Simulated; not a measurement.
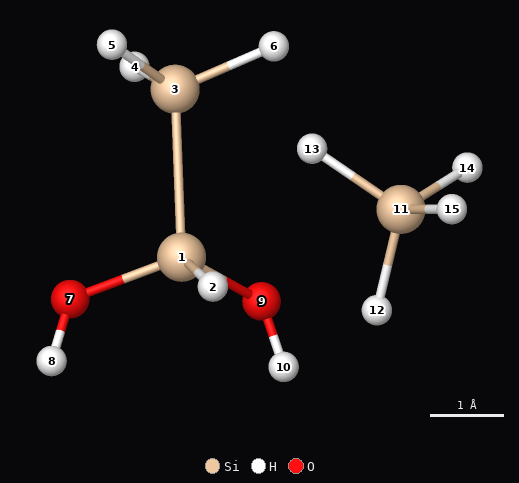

The starting structure (ball-and-stick view, seen at a tilt; atoms are numbered from 1 in the order of the input). Bond lengths as drawn: H–O 0.95 Å, H–Si 1.48 to 1.49 Å, O–Si 1.65 to 1.66 Å and Si–Si 2.33 Å.

**Si₃H₁₀O₂: nudged elastic band (part 1 of 2)**

- system: Si₃H₁₀O₂
- method: RKS BHLYP/def2-SVP

One setting was made poor on purpose. It belongs to a series of runs on one base structure; here: band between the two ends. Figures and captions count atoms from 1; the log counts them from 0 in places.

### Input file
```yaml
crystal:
  periodic: [false, false, false]
  atoms:
    - { symbol: Si, position_ang: [-0.216467, 0.540411, -0.372042] }
    - { symbol: H, position_ang: [-0.697822, 1.704451, 0.418987] }
    - { symbol: Si, position_ang: [2.035881, 0.6552, -0.970302] }
    - { symbol: H, position_ang: [2.393217, -0.475315, -1.85917] }
    - { symbol: H, position_ang: [2.288143, 1.930787, -1.686562] }
    - { symbol: H, position_ang: [2.892799, 0.61704, 0.239946] }
    - { symbol: O, position_ang: [-1.079347, 0.474979, -1.781871] }
    - { symbol: H, position_ang: [-2.005242, 0.701226, -1.787684] }
    - { symbol: O, position_ang: [-0.403665, -0.825166, 0.553503] }
    - { symbol: H, position_ang: [-1.215336, -0.972104, 1.032353] }
    - { symbol: Si, position_ang: [1.536383, -2.98431, 1.677172] }
    - { symbol: H, position_ang: [0.181097, -3.564242, 1.535501] }
    - { symbol: H, position_ang: [2.058128, -2.545317, 0.364461] }
    - { symbol: H, position_ang: [2.436278, -4.035423, 2.214576] }
    - { symbol: H, position_ang: [1.515155, -1.855916, 2.635633] }
basis:
  gaussian: { orbitals: def2-SVP }
hamiltonian:
  xc: { name: BHLYP }
neb:
  order_check: false
  images: 5
  f_tol: 0.05
  max_iterations: 60
  spring: 50.0
  final_atoms:
    - { symbol: Si, position_ang: [0.68374661, -0.62480466, -0.2522322] }
    - { symbol: H, position_ang: [-1.51725068, -0.10221101, 2.61284152] }
    - { symbol: Si, position_ang: [2.27903894, 0.35451049, -1.67036198] }
    - { symbol: H, position_ang: [2.71030527, -0.59412215, -2.72491376] }
    - { symbol: H, position_ang: [1.70576511, 1.56427571, -2.31364899] }
    - { symbol: H, position_ang: [3.47045587, 0.76561223, -0.88627522] }
    - { symbol: O, position_ang: [0.12190626, 0.48052811, 0.8607435] }
    - { symbol: H, position_ang: [-0.21169873, 1.31805672, 0.54486093] }
    - { symbol: O, position_ang: [-0.52799763, -1.11316044, -1.27773516] }
    - { symbol: H, position_ang: [-1.26898996, -1.590032, -0.91127313] }
    - { symbol: Si, position_ang: [1.45919104, -2.40593844, 1.06899109] }
    - { symbol: H, position_ang: [0.32845845, -3.02024687, 1.81062702] }
    - { symbol: H, position_ang: [2.07369103, -3.44842288, 0.20908712] }
    - { symbol: H, position_ang: [2.47545138, -1.93483254, 2.04043873] }
    - { symbol: H, position_ang: [-2.06287095, -0.28291127, 3.10335154] }
  initial_path:
    images:
      - { positions_ang: [[-0.216467, 0.540411, -0.372042], [-0.697822, 1.704451, 0.418987], [2.035881, 0.6552, -0.970302], [2.393217, -0.475315, -1.85917], [2.288143, 1.930787, -1.686562], [2.892799, 0.61704, 0.239946], [-1.079347, 0.474979, -1.781871], [-2.005242, 0.701226, -1.787684], [-0.403665, -0.825166, 0.553503], [-1.215336, -0.972104, 1.032353], [1.536383, -2.98431, 1.677172], [0.181097, -3.564242, 1.535501], [2.058128, -2.545317, 0.364461], [2.436278, -4.035423, 2.214576], [1.515155, -1.855916, 2.635633]] }
      - { positions_ang: [[-0.14721195, 0.35535111, -0.25542851], [-0.4602512, 1.15945223, 0.87455265], [2.04888245, 0.42675329, -0.90981473], [2.44323968, -0.78637032, -1.5392925], [2.23050198, 1.48847909, -1.82547572], [2.90794104, 0.64605385, 0.20383635], [-0.99306301, 0.7571082, -1.39921677], [-1.9297704, 0.824741, -1.46926757], [-0.53373752, -1.02256068, 0.20011271], [-1.22150295, -1.2649433, 0.78572245], [1.46964459, -2.64317067, 1.40026174], [0.29661659, -3.43458393, 1.28740827], [2.21542573, -2.4082323, 0.25099979], [2.20121278, -3.2577319, 2.21907643], [1.1912742, -1.47404467, 2.39102639]] }
      - { positions_ang: [[-0.07795691, 0.17029121, -0.13881501], [-0.22268041, 0.61445346, 1.33011829], [2.06188389, 0.19830659, -0.84932745], [2.49326236, -1.09742565, -1.219415], [2.17286097, 1.04617117, -1.96438943], [2.92308309, 0.67506771, 0.1677267], [-0.90677903, 1.0392374, -1.01656253], [-1.85429881, 0.948256, -1.15085114], [-0.66381004, -1.21995536, -0.15327758], [-1.2276699, -1.55778259, 0.53909191], [1.40290619, -2.30203134, 1.12335148], [0.41213619, -3.30492587, 1.03931554], [2.37272345, -2.27114761, 0.13753858], [1.96614756, -2.48004079, 2.22357686], [0.86739339, -1.09217333, 2.14641978]] }
      - { positions_ang: [[-0.00870186, -0.01476868, -0.02220152], [0.01489039, 0.06945469, 1.78568394], [2.07488534, -0.03014012, -0.78884018], [2.54328503, -1.40848097, -0.8995375], [2.11521995, 0.60386326, -2.10330315], [2.93822513, 0.70408156, 0.13161705], [-0.82049504, 1.3213666, -0.6339083], [-1.77882721, 1.071771, -0.83243471], [-0.79388256, -1.41735005, -0.50666788], [-1.23383685, -1.85062189, 0.29246136], [1.33616778, -1.96089201, 0.84644122], [0.52765578, -3.1752678, 0.79122281], [2.53002118, -2.13406291, 0.02407737], [1.73108234, -1.70234969, 2.22807729], [0.54351259, -0.710302, 1.90181317]] }
      - { positions_ang: [[0.2221143, -0.21811401, -0.09887841], [-0.4958233, 0.01223279, 2.06140313], [2.14293654, 0.09807675, -1.08268078], [2.59895845, -1.13702803, -1.50799625], [1.978735, 0.92400074, -2.17341843], [3.11563538, 0.72459178, -0.20768037], [-0.50636128, 1.04108711, -0.13569103], [-1.25645105, 1.15386624, -0.37333616], [-0.70525425, -1.31595351, -0.7636903], [-1.24555455, -1.76375859, -0.10878347], [1.37717553, -2.10924082, 0.92062451], [0.46125667, -3.12359416, 1.13102421], [2.37791113, -2.5721829, 0.08574728], [1.97920535, -1.77984397, 2.16553111], [-0.32528192, -0.56783842, 2.30232596]] }
      - { positions_ang: [[0.45293045, -0.42145933, -0.17555531], [-1.00653699, -0.04498911, 2.33712233], [2.21098774, 0.22629362, -1.37652138], [2.65463186, -0.86557509, -2.11645501], [1.84225006, 1.24413823, -2.24353371], [3.29304562, 0.74510201, -0.54697779], [-0.19222751, 0.76080761, 0.36252623], [-0.73407489, 1.23596148, 0.08576238], [-0.61662594, -1.21455698, -1.02071273], [-1.25727226, -1.6768953, -0.5100283], [1.41818329, -2.25758963, 0.9948078], [0.39485756, -3.07192051, 1.47082561], [2.22580108, -3.01030289, 0.1474172], [2.22732836, -1.85733826, 2.10298492], [-1.19407644, -0.42537485, 2.70283875]] }
      - { positions_ang: [[0.68374661, -0.62480466, -0.2522322], [-1.51725068, -0.10221101, 2.61284152], [2.27903894, 0.35451049, -1.67036198], [2.71030527, -0.59412215, -2.72491376], [1.70576511, 1.56427571, -2.31364899], [3.47045587, 0.76561223, -0.88627522], [0.12190626, 0.48052811, 0.8607435], [-0.21169873, 1.31805672, 0.54486093], [-0.52799763, -1.11316044, -1.27773516], [-1.26898996, -1.590032, -0.91127313], [1.45919104, -2.40593844, 1.06899109], [0.32845845, -3.02024687, 1.81062702], [2.07369103, -3.44842288, 0.20908712], [2.47545138, -1.93483254, 2.04043873], [-2.06287095, -0.28291127, 3.10335154]] }
```

Launched with:
```bash
dft run input.yaml --threads 4 --pin off --max-ram 5120MiB --backend cpu --events-out ev --progress --plain --runs-dir out
```

### What the program printed
```
Engine: dft, aarch64-unknown-linux-gnu
Functional definition: BHLYP
  parameter a = 0.5
  exchange = (1 - a)*b88_x + a*exact_x
  correlation = lyp_c
1354 factors; integrals over basis functions are off by at most 3.1e-4 eV
mean field evaluation 1: about -27873.2268 eV, gradient 5.6e1 eV
mean field evaluation 2: about -27871.6626 eV, gradient 6.4e1 eV
mean field evaluation 4: about -27878.6454 eV, gradient 5.7e-1 eV
mean field evaluation 8: about -27878.6446 eV, gradient 8.7e-3 eV
mean field -27878.64462780 eV, -1024.5212932476 hartree, gradient 1.7e-5 eV, S^2 0.000000; 0 other end points of the search recorded, 0 dependent functions left out
the calculation of the forces begins
reference -27878.64485601 eV, -1024.5213016342 hartree; 34, 34 occupied and 98, 98 virtual orbitals, 1354 factors
1350 factors; integrals over basis functions are off by at most 3.6e-4 eV
mean field evaluation 16: about -27870.9472 eV, gradient 6.4e1 eV
mean field -27878.13955511 eV, -1024.5027321686 hartree, gradient 2.4e-5 eV, S^2 0.000000; 0 other end points of the search recorded, 0 dependent functions left out
[... from here on the field's lines of each further geometry are left out, up to the last ...]
NEB iter   1: max|band force component| = 1.480e1 eV/Å  barrier→ = 7.8057 eV  barrier← = 7.3007 eV  Δτ_max = 0.2000 Å  (170 SCF iters)
NEB iter   2: max|band force component| = 4.704e0 eV/Å  barrier→ = 5.3219 eV  barrier← = 4.8169 eV  Δτ_max = 0.2000 Å  (141 SCF iters)
NEB iter   3: max|band force component| = 2.715e0 eV/Å  barrier→ = 4.5380 eV  barrier← = 4.0329 eV  Δτ_max = 0.2000 Å  (134 SCF iters)
NEB iter   4: max|band force component| = 1.043e0 eV/Å  barrier→ = 3.8666 eV  barrier← = 3.3616 eV  Δτ_max = 0.2000 Å  (132 SCF iters)
NEB iter   5: max|band force component| = 6.585e-1 eV/Å  barrier→ = 3.5722 eV  barrier← = 3.0671 eV  Δτ_max = 0.2000 Å  (131 SCF iters)
NEB iter   6: max|band force component| = 7.226e-1 eV/Å  barrier→ = 3.4018 eV  barrier← = 2.8967 eV  Δτ_max = 0.1026 Å  (127 SCF iters)
NEB iter   7: max|band force component| = 8.880e-1 eV/Å  barrier→ = 3.2894 eV  barrier← = 2.7843 eV  Δτ_max = 0.0504 Å  (128 SCF iters)
NEB iter   8: max|band force component| = 7.431e-1 eV/Å  barrier→ = 3.1769 eV  barrier← = 2.6718 eV  Δτ_max = 0.0503 Å  (127 SCF iters)
NEB iter   9: max|band force component| = 5.973e-1 eV/Å  barrier→ = 3.0444 eV  barrier← = 2.5394 eV  Δτ_max = 0.0998 Å  (125 SCF iters)
NEB iter  10: max|band force component| = 5.853e-1 eV/Å  barrier→ = 2.8697 eV  barrier← = 2.3646 eV  Δτ_max = 0.0500 Å  (128 SCF iters)
NEB iter  11: max|band force component| = 5.699e-1 eV/Å  barrier→ = 2.7295 eV  barrier← = 2.2244 eV  Δτ_max = 0.0500 Å  (119 SCF iters)
NEB iter  12: max|band force component| = 5.499e-1 eV/Å  barrier→ = 2.6515 eV  barrier← = 2.1464 eV  CI = image 3  Δτ_max = 0.0977 Å  (120 SCF iters)
NEB iter  13: max|band force component| = 6.021e-1 eV/Å  barrier→ = 2.6236 eV  barrier← = 2.1185 eV  CI = image 3  Δτ_max = 0.0994 Å  (126 SCF iters)
NEB iter  14: max|band force component| = 8.224e-1 eV/Å  barrier→ = 2.6143 eV  barrier← = 2.1092 eV  CI = image 3  Δτ_max = 0.0995 Å  (122 SCF iters)
NEB iter  15: max|band force component| = 8.948e-1 eV/Å  barrier→ = 2.5282 eV  barrier← = 2.0231 eV  CI = image 3  Δτ_max = 0.2000 Å  (122 SCF iters)
NEB iter  16: max|band force component| = 1.810e0 eV/Å  barrier→ = 2.9893 eV  barrier← = 2.4843 eV  CI = image 3  Δτ_max = 0.1000 Å  (126 SCF iters)
NEB iter  17: max|band force component| = 1.877e0 eV/Å  barrier→ = 3.2307 eV  barrier← = 2.7256 eV  CI = image 3  Δτ_max = 0.2000 Å  (128 SCF iters)
NEB iter  18: max|band force component| = 1.313e0 eV/Å  barrier→ = 3.5965 eV  barrier← = 3.0914 eV  CI = image 3  Δτ_max = 0.2000 Å  (129 SCF iters)
NEB iter  19: max|band force component| = 1.684e0 eV/Å  barrier→ = 3.7325 eV  barrier← = 3.2275 eV  CI = image 3  Δτ_max = 0.1002 Å  (126 SCF iters)
NEB iter  20: max|band force component| = 2.169e0 eV/Å  barrier→ = 3.5913 eV  barrier← = 3.0862 eV  CI = image 3  Δτ_max = 0.0970 Å  (126 SCF iters)
NEB iter  21: max|band force component| = 1.105e0 eV/Å  barrier→ = 3.5942 eV  barrier← = 3.0891 eV  CI = image 3  Δτ_max = 0.1785 Å  (122 SCF iters)
NEB iter  22: max|band force component| = 6.824e-1 eV/Å  barrier→ = 3.4343 eV  barrier← = 2.9292 eV  CI = image 3  Δτ_max = 0.1777 Å  (123 SCF iters)
NEB iter  23: max|band force component| = 5.561e-1 eV/Å  barrier→ = 3.3134 eV  barrier← = 2.8084 eV  CI = image 3  Δτ_max = 0.1483 Å  (128 SCF iters)
NEB iter  24: max|band force component| = 5.588e-1 eV/Å  barrier→ = 3.2733 eV  barrier← = 2.7683 eV  CI = image 3  Δτ_max = 0.0746 Å  (127 SCF iters)
NEB iter  25: max|band force component| = 3.822e-1 eV/Å  barrier→ = 3.2896 eV  barrier← = 2.7845 eV  CI = image 3  Δτ_max = 0.0679 Å  (126 SCF iters)
NEB iter  26: max|band force component| = 1.916e-1 eV/Å  barrier→ = 3.2787 eV  barrier← = 2.7737 eV  CI = image 3  Δτ_max = 0.0459 Å  (121 SCF iters)
NEB iter  27: max|band force component| = 2.169e-1 eV/Å  barrier→ = 3.2702 eV  barrier← = 2.7651 eV  CI = image 3  Δτ_max = 0.0229 Å  (122 SCF iters)
NEB iter  28: max|band force component| = 1.415e-1 eV/Å  barrier→ = 3.2680 eV  barrier← = 2.7629 eV  CI = image 3  Δτ_max = 0.0459 Å  (118 SCF iters)
NEB iter  29: max|band force component| = 1.170e-1 eV/Å  barrier→ = 3.2621 eV  barrier← = 2.7570 eV  CI = image 3  Δτ_max = 0.0458 Å  (120 SCF iters)
NEB iter  30: max|band force component| = 1.346e-1 eV/Å  barrier→ = 3.2588 eV  barrier← = 2.7537 eV  CI = image 3  Δτ_max = 0.0229 Å  (122 SCF iters)
NEB iter  31: max|band force component| = 1.429e-1 eV/Å  barrier→ = 3.2564 eV  barrier← = 2.7513 eV  CI = image 3  Δτ_max = 0.0230 Å  (122 SCF iters)
NEB iter  32: max|band force component| = 1.336e-1 eV/Å  barrier→ = 3.2549 eV  barrier← = 2.7498 eV  CI = image 3  Δτ_max = 0.0457 Å  (126 SCF iters)
NEB iter  33: max|band force component| = 1.253e-1 eV/Å  barrier→ = 3.2531 eV  barrier← = 2.7480 eV  CI = image 3  Δτ_max = 0.0458 Å  (124 SCF iters)
NEB iter  34: max|band force component| = 1.088e-1 eV/Å  barrier→ = 3.2522 eV  barrier← = 2.7471 eV  CI = image 3  Δτ_max = 0.0457 Å  (117 SCF iters)
NEB iter  35: max|band force component| = 1.099e-1 eV/Å  barrier→ = 3.2514 eV  barrier← = 2.7464 eV  CI = image 3  Δτ_max = 0.0229 Å  (118 SCF iters)
NEB iter  36: max|band force component| = 9.463e-2 eV/Å  barrier→ = 3.2509 eV  barrier← = 2.7458 eV  CI = image 3  Δτ_max = 0.0230 Å  (119 SCF iters)
NEB iter  37: max|band force component| = 8.599e-2 eV/Å  barrier→ = 3.2505 eV  barrier← = 2.7454 eV  CI = image 3  Δτ_max = 0.0229 Å  (117 SCF iters)
NEB iter  38: max|band force component| = 6.335e-2 eV/Å  barrier→ = 3.2501 eV  barrier← = 2.7450 eV  CI = image 3  Δτ_max = 0.0230 Å  (118 SCF iters)
NEB iter  39: max|band force component| = 7.469e-2 eV/Å  barrier→ = 3.2495 eV  barrier← = 2.7445 eV  CI = image 3  Δτ_max = 0.0230 Å  (117 SCF iters)
NEB iter  40: max|band force component| = 8.689e-2 eV/Å  barrier→ = 3.2491 eV  barrier← = 2.7440 eV  CI = image 3  Δτ_max = 0.0115 Å  (117 SCF iters)
NEB iter  41: max|band force component| = 9.683e-2 eV/Å  barrier→ = 3.2489 eV  barrier← = 2.7438 eV  CI = image 3  Δτ_max = 0.0115 Å  (107 SCF iters)
NEB iter  42: max|band force component| = 9.047e-2 eV/Å  barrier→ = 3.2487 eV  barrier← = 2.7436 eV  CI = image 3  Δτ_max = 0.0115 Å  (110 SCF iters)
```

Cost: a run of the BHLYP/def2-SVP path search behind this (15 atoms in its input) took 14 min of wall time on 4 threads of Intel Xeon Platinum 8259CL (Skylake/Cascade Lake), with a peak memory of 0.45 GiB. The host was shared with other jobs. The program was a development build.
